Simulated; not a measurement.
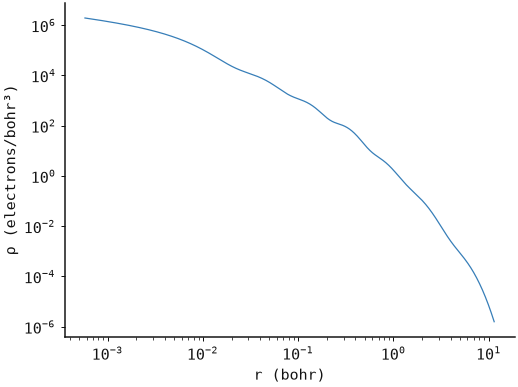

System: atomic francium (Fr), configuration [Rn] 7s1. All numbers are computed, not measured: Dirac Kohn-Sham, Slater X-alpha with alpha = 1.029, spin-unpolarised, spherical densities, point nucleus (the in-house radial solver).

The plot shows the electron density ρ(r) on a logarithmic scale.

> What does the plot show?

The density falls from 1.9×10⁶ electrons/bohr³ at the inner end (r = 0.00058 bohr) to 0.001 at r = 4.84 bohr, a common measure of the size of an atom or ion. The highest occupied orbital, 7s (⟨r⟩ = 4.90 bohr, −2.89 eV), is also the most diffuse and sets the fall-off far out: over the last part drawn ln ρ falls by 1.0 per bohr, against 2√(−2ε) = 0.92 for the pure exponential. The steps in the slope mark the shells; the radial density has its minima at 0.020, 0.080 and 0.23 bohr.

The run behind this took 0.18 s of wall time on one thread (processor not recorded).
